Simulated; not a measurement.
# One shape, several levels: RbLi (SMILES [Li][Rb])

Aim: a comparison of 6 runs (wB97M-V/STO-3G, wB97X/STO-3G, UMP2/STO-3G, BCCD(T)/STO-3G, CCSD(T)/STO-3G, UCCSD(T)/STO-3G) of RbLi. 

Program for the calculation: unnamed code.

**1. The molecule**

RbLi has 2 atoms, charge 0, and is taken as a singlet. SMILES: `[Li][Rb]`. The Rb2–Li1 distance was set to 8.883 Å, away from the relaxed value.

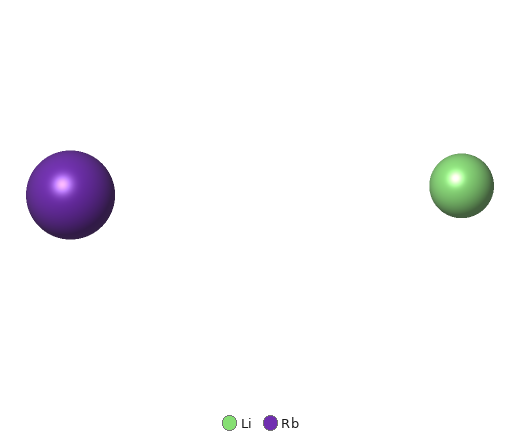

The structure, seen from a chosen angle (lithium green, rubidium purple).

**2. The energy at wB97M-V/STO-3G (run 1)**

File job.yaml:

```yaml
crystal:
  periodic: [false, false, false]
  atoms:
    - symbol: Li
      position_ang: [-0.000000, 0.000000, -5.530970]
    - symbol: Rb
      position_ang: [0.000000, -0.000000, 3.351730]
basis:
  gaussian:
    orbitals: STO-3G
hamiltonian:
  xc: {name: wB97M-V}
accuracy: high
```

The run is started by

```bash
$ dft run job.yaml --threads 1 --pin off --max-ram 3480MiB --events-out events.jsonl --progress --plain --runs-dir runs
```

The program printed:

```text
Warning: RAYON_NUM_THREADS=1 ignored (pool sized by the plan → 1); use --threads N
Functional definition: wB97M-V
  name "wB97M-V"
  parameter omega = 0.3/bohr
  parameter cx = 0.15
  parameter cx01 = 1.007
  parameter cx10 = 0.259
  parameter css00 = 0.443
  parameter css04 = -1.437
  parameter css10 = -4.535
  parameter css20 = -3.390
  parameter css43 = 4.278
  parameter cos00 = 1.000
  parameter cos10 = 1.358
  parameter cos20 = 2.924
  parameter cos21 = -8.812
  parameter cos60 = -1.390
  parameter cos61 = 9.142
  parameter b = 6.0
  parameter c = 0.01
  gx(w, u) = 1 - cx + cx01*u + cx10*w
  gss(w, u) = css00 + css04*u^4 + css10*w + css20*w^2 + css43*w^4*u^3
  gos(w, u) = cos00 + cos10*w + (cos20 + cos21*u)*w^2 + (cos60 + cos61*u)*w^6
  exchange = spin_sum(e_x_unif_sr(omega)*gx(b97_w, b97_u_x)) + cx*exact_x_sr(omega) + exact_x_lr(omega)
  correlation = spin_sum(e_c_pw_mod_same_spin*gss(b97_w, b97_u_same))
      + integral(e_c_pw_mod_opposite_spin*gos(b97_w_opposite, b97_u_opposite)) + vv10(b, c)
331 factors; integrals over basis functions are off by at most 4.5e-9 eV
134 factors; integrals over basis functions are off by at most 3.2e-9 eV
mean field evaluation 1: about -79361.3448 eV, gradient 8.3e0 eV
mean field evaluation 2: about -79350.2580 eV, gradient 1.6e1 eV
mean field evaluation 4: about -79361.5691 eV, gradient 2.5e-1 eV
mean field evaluation 8: about -79361.6187 eV, gradient 6.5e-1 eV
mean field evaluation 16: about -79361.6988 eV, gradient 2.7e-2 eV
mean field -79361.69882064 eV, -2916.4886383671 hartree, gradient 4.3e-8 eV, S^2 0.000000; 0 other end points of the search recorded, 0 dependent functions left out
reference -79361.69882503 eV, -2916.4886385284 hartree; 20, 20 occupied and 7, 7 virtual orbitals, 331 factors
Total energy: -79361.69882503 eV, -2916.4886385284 hartree
```

Run time: 47 s. Hardware: 1 thread of Arm Neoverse V1, shared host; peak memory 0.43 GiB.

**3. A single-point energy at wB97X/STO-3G (run 2)**

File job.yaml:

```yaml
basis:
  gaussian: {orbitals: STO-3G}
crystal:
  periodic: [false, false, false]
  atoms:
    - {symbol: Li, position_ang: [-0.000000, 0.000000, -5.530970]}
    - {symbol: Rb, position_ang: [0.000000, -0.000000, 3.351730]}
accuracy: high
hamiltonian: {xc: {name: wB97X}}
```

The run is started by

```bash
$ dft run job.yaml --threads 1 --pin off --max-ram 3480MiB --events-out events.jsonl --progress --plain --runs-dir runs
```

The program printed, cut to the lines that bear on the results:

```text
Warning: RAYON_NUM_THREADS=1 ignored (pool sized by the plan → 1); use --threads N
Functional definition: wB97X
  name "wB97X"
[...]
      + exact_x_lr(omega)
[...]
      + integral(e_c_pw_opposite_spin*poly(b97_u_opposite, 1, cos1, cos2, cos3, cos4))
331 factors; integrals over basis functions are off by at most 4.5e-9 eV
134 factors; integrals over basis functions are off by at most 3.2e-9 eV
[...]
mean field -79360.77385674 eV, -2916.4546465708 hartree, gradient 2.7e-8 eV, S^2 0.000000; 0 other end points of the search recorded, 0 dependent functions left out
reference -79360.77385379 eV, -2916.4546464623 hartree; 20, 20 occupied and 7, 7 virtual orbitals, 331 factors
Total energy: -79360.77385379 eV, -2916.4546464623 hartree
```

Run time: 14 s. Hardware: 1 thread of Arm Neoverse V1, shared host; peak memory 0.38 GiB.

Runs 3 to 5 aren't shown in full; the table further down has their settings and results.

**4. A single-point energy at UCCSD(T)/STO-3G (run 6)**

File input.yaml:

```yaml
crystal:
  periodic: [false, false, false]
  atoms:
    - {symbol: Li, position_ang: [-0.000000, 0.000000, -5.530970]}
    - {symbol: Rb, position_ang: [0.000000, -0.000000, 3.351730]}
basis:
  gaussian:
    orbitals: STO-3G
magnetization:
  spin_polarized: true
  initial_magnetization: 0
correlation:
  method: ccsd_t
  frozen_orbitals: {Li: 0, Rb: 14}
accuracy: high
scf:
  omitted_lower_state_checks: [cluster_reference, increment]
```

The run is started by

```bash
$ dft run input.yaml --threads 1 --pin off --max-ram 3480MiB --events-out events.jsonl --progress --plain --runs-dir runs
```

The program printed:

```text
Warning: RAYON_NUM_THREADS=1 ignored (pool sized by the plan → 1); use --threads N
[... 16 lines left out ...]
14 core orbitals not correlated: weight in the atoms' cores, before any rotation towards them, 1.000 or more for the frozen orbitals, at most 0.000 for the correlated occupied ones
[... 27 lines left out ...]
Total energy: -79320.64578354 eV, -2914.9799670803 hartree
Checks for a lower state left out: cluster_reference, increment
```

Wall time 1.1 s (1 thread of Arm Neoverse V1, shared host).

**5. The series**

| run | level | frozen core orbitals | energy (Eh) | wall time |
| --- | --- | --- | --- | --- |
| 1 | wB97M-V/STO-3G | – | -2916.488639 | 47 s |
| 2 | wB97X/STO-3G | – | -2916.454646 | 14 s |
| 3 | UMP2/STO-3G | 14 | -2914.950415 | 0.85 s |
| 4 | BCCD(T)/STO-3G | 14 | -2914.979966 | 0.38 s |
| 5 | CCSD(T)/STO-3G | 14 | -2914.979968 | 0.32 s |
| 6 | UCCSD(T)/STO-3G | 14 | -2914.979967 | 1.1 s |

**6. Outcome**

```
                                           quantity           value
                                run 6: total energy  -2914.97997 Eh
run 6: correlation energy (14 core orbitals frozen)       -55.1 mEh
                              run 6: (T) correction       -0.20 mEh
           run 6: ⟨S²⟩ of the reference determinant           0.437
                               run 6: T1 diagnostic           0.082
```

**Reading.** Totals of different functionals can't be ranked against each other. In runs 4, 5 the log says that unrestricted orbitals would lower the reference, so the values rest on an unstable closed-shell determinant (other closed-shell runs at this shape may share the fault). In runs 1, 2, 3, 4, 5, 6 the basis is minimal, so the values are rough. In runs 1, 2, 3, 4, 5, 6 relativity is left out where basis or elements ask for it. Spin contamination of the reference: run 3 ⟨S²⟩ = 0.44, run 6 ⟨S²⟩ = 0.44. All runs together took 64 s, the longest 47 s.
